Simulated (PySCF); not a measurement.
**C2H12Si4: density, localisation and related maps**

```xyz
18

C    -2.3170    0.8977    0.1436
C    -1.5879   -0.4093   -0.1530
Si   -0.3531   -0.2683   -1.6420
Si    1.3861   -0.8171   -0.1536
Si    3.1360    0.6402    0.2577
Si   -0.4520   -0.9939    1.3067
H    -1.6080    1.6950    0.3638
H    -2.9787    0.7925    1.0031
H    -2.9205    1.2122   -0.7077
H    -2.3540   -1.1617   -0.3637
H    -0.3976    1.0803   -2.2236
H    -0.7406   -1.1644   -2.7396
H     1.9838   -2.1389   -0.4590
H     3.9745    0.2304    1.3876
H     4.0375    0.7941   -0.8875
H     2.6311    1.9785    0.5751
H    -0.8940   -2.2915    1.8357
H    -0.5543   -0.0696    2.4448
```

Geometry: GFN2-xTB.

Method: wB97X-D/def2-SVPD, SCF density, gas phase (PySCF 2.14.0).

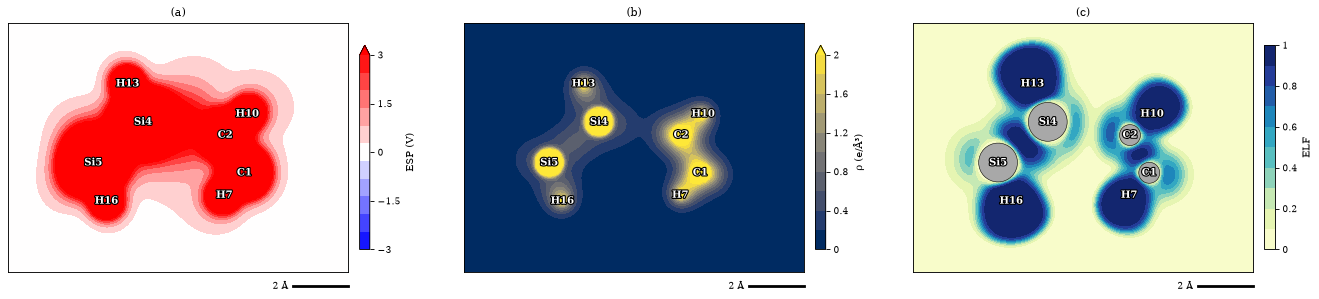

Figure 1. (a) molecular electrostatic potential; (b) electron density; (c) electron localisation function on the plane of atoms C1, C2 and H10. Grey discs cover the atomic cores in the ELF map.

Describe what can be read from this map.

Answer. The plane passes through C, Si and H nuclei.
C–C (1.53 Å): ρ at the midpoint is about 1.6 e/Å³; the ELF peaks at about 0.95 between the atoms (a covalent bond).
Si–Si (2.31 Å): the density is about 0.65 e/Å³ at the midpoint; the ELF peaks at about 1 between the atoms: a covalent bond.
C–H (1.09 Å): ρ is about 1.9 e/Å³ halfway; the ELF climbs to about 1 towards the hydrogen, as it does in any bond to H (a covalent bond by its length).
Si–H (1.47 Å): ρ is about 0.78 e/Å³ halfway; the ELF climbs to about 1 towards the hydrogen.
The potential has no marked negative region in this plane.

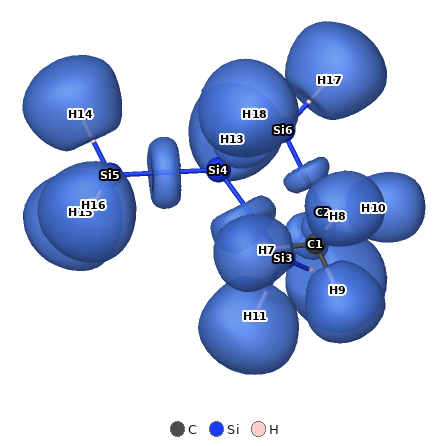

Figure 2. Isosurface of the electron localisation function at 0.85 (blue), seen at a tilt. Only the valence region is drawn (cores and ρ < 0.01 e/Å³ removed).

Identify the bonds, lone pairs and shells in this picture.

Answer. The surface consists of one region between bonded C–C atoms (shared pairs), two regions between bonded C–Si atoms (shared pairs), three regions between bonded Si–Si atoms (shared pairs) and twelve regions around hydrogen nuclei. Along the contacts the grid gives the following. C–Si (1.94 Å): the ELF peaks at about 0.95 between the atoms, as expected for a covalent bond.

The TDDFT wB97X-D/def2-SVPD run behind this (18 atoms in its input) needed 2.3 min of wall time on one thread of Intel Xeon at 2.5 GHz, with a peak memory of 1 GiB. The host was shared, so the time is rough.
